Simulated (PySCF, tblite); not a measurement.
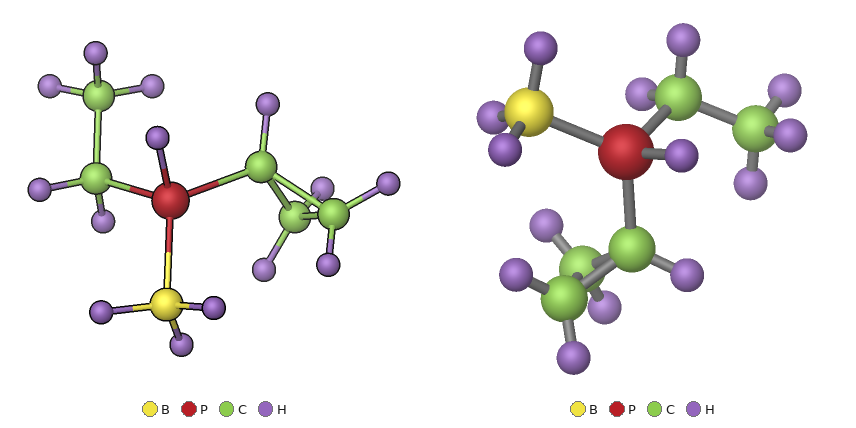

The same structure drawn twice, from different directions.

The geometry was computed by an optimisation with GFN2-xTB. A GFN2-xTB frequency run at this geometry shows a minimum.

Description:

It has 21 atoms: 5 carbon, 14 hydrogen, 1 boron and 1 phosphorus (C5H14BP). Its SMILES string is `[BH3-][P@H+](CC)C1CC1`. Independent rings (smallest set): 1 of 3 members. Among its groups: B–H bond. The point group is C1. Coordination, clear cases only: 1 B tetrahedral; 1 P tetrahedral; 2 C tetrahedral.

The parts below concern this one geometry. Atoms keep their numbers from picture to picture.

Bond orders

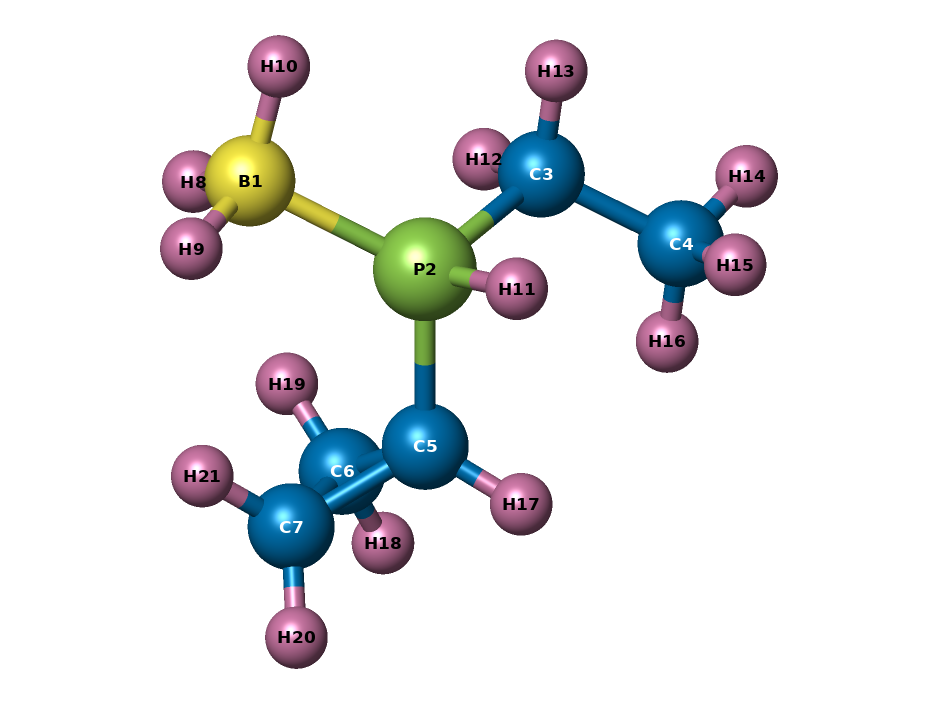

Every bond is drawn as one stick. A GFN2-xTB frequency run at this geometry shows a minimum. Method: PBE0/pcSseg-1 (PySCF 2.14.0).

List the Mayer bond orders of B1–P2, P2–C3, P2–C5, C3–C4, C5–C6, C5–C7, C6–C7 (bonds between heavy atoms, one of each equivalent set).

```json
{"bond": "B1–P2", "Mayer order": "0.86", "length (Å)": "1.912"}
{"bond": "P2–C3", "Mayer order": "0.96", "length (Å)": "1.842"}
{"bond": "P2–C5", "Mayer order": "0.92", "length (Å)": "1.824"}
{"bond": "C3–C4", "Mayer order": "1.04", "length (Å)": "1.523"}
{"bond": "C5–C6", "Mayer order": "0.93", "length (Å)": "1.504"}
{"bond": "C5–C7", "Mayer order": "0.94", "length (Å)": "1.503"}
{"bond": "C6–C7", "Mayer order": "0.98", "length (Å)": "1.490"}
```

Ring current

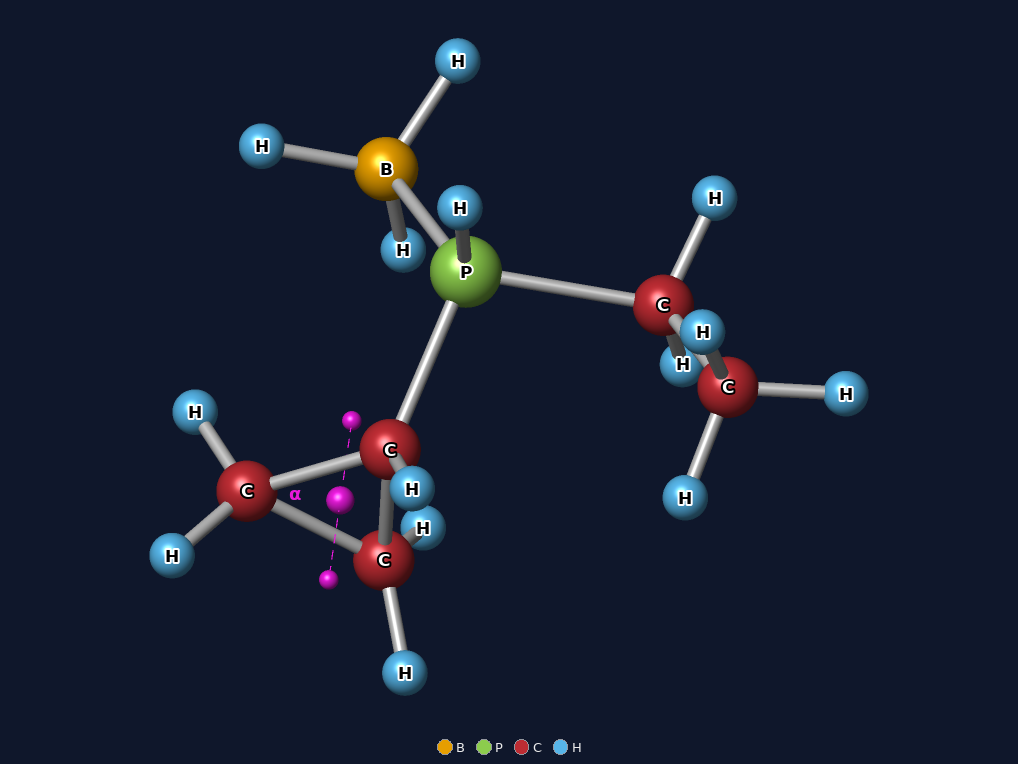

The small points mark where nucleus-independent chemical shifts (NICS) were computed: at the centre of each lettered ring and 1 Å above and below it. A GFN2-xTB frequency run at this geometry shows a minimum. Level of theory: GIAO PBE0/pcSseg-1 NMR shielding, non-relativistic, gas phase (PySCF 2.14.0).

Give NICS(0), NICS(1) and the out-of-plane component NICS(1)zz for each ring (means of the two sides).

| ring | members | NICS(0) | NICS(1) | NICS(1)zz |
| --- | --- | --- | --- | --- |
| α | C3 | −45.7 | −9.0 | −24.9 |

Values in ppm.

NMR shielding

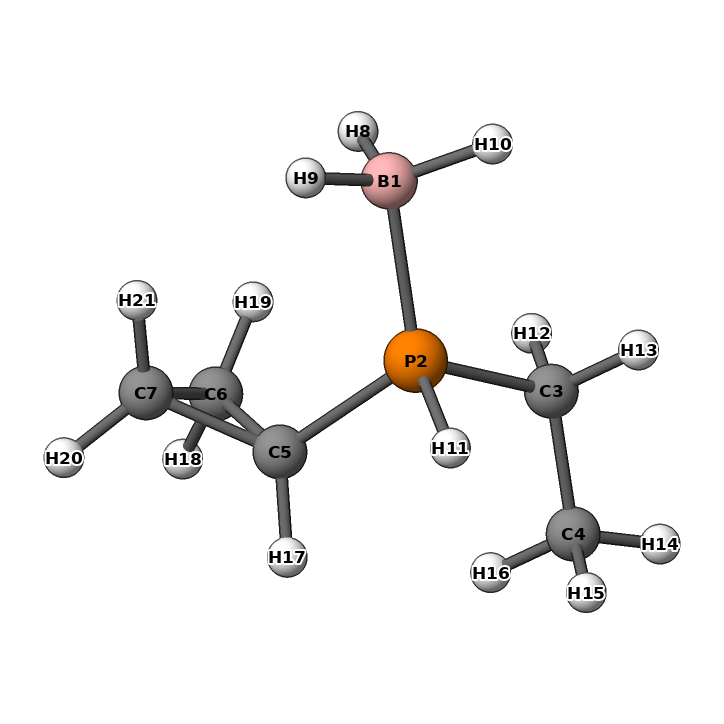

The questions are on isotropic NMR shieldings of the H atoms. A GFN2-xTB frequency run at this geometry shows a minimum. Level of theory: GIAO PBE0/pcSseg-1 NMR shielding, non-relativistic, gas phase (PySCF 2.14.0).

**Which H atom is the most shielded (lowest chemical shift)?**

H8 (31.48 ppm).

**Which H atom is the least shielded (highest chemical shift)?**

H11 (26.95 ppm).

**How wide is the range of H shifts?**

4.53 ppm.

Give the isotropic NMR shieldings of the H atoms atom by atom.

```
atom  σ (ppm)
  H8    31.48
  H9    31.35
 H10    31.21
 H11    26.95
 H12    30.18
 H13    30.08
 H14    30.16
 H15    30.78
 H16    30.26
 H17    30.77
 H18    31.06
 H19    31.21
 H20    30.86
 H21    30.59
```

The geometry is semi-empirical. Around B, P such bond lengths and angles can be off by a tenth of an ångström or more and by several degrees, and values that hang on the shape move with them.

Wall times with 21 atoms in the input: PBE0/pcSseg-1 NMR shielding in PySCF, 27 s, on one thread of Arm Neoverse V2. The hosts were shared with other jobs.
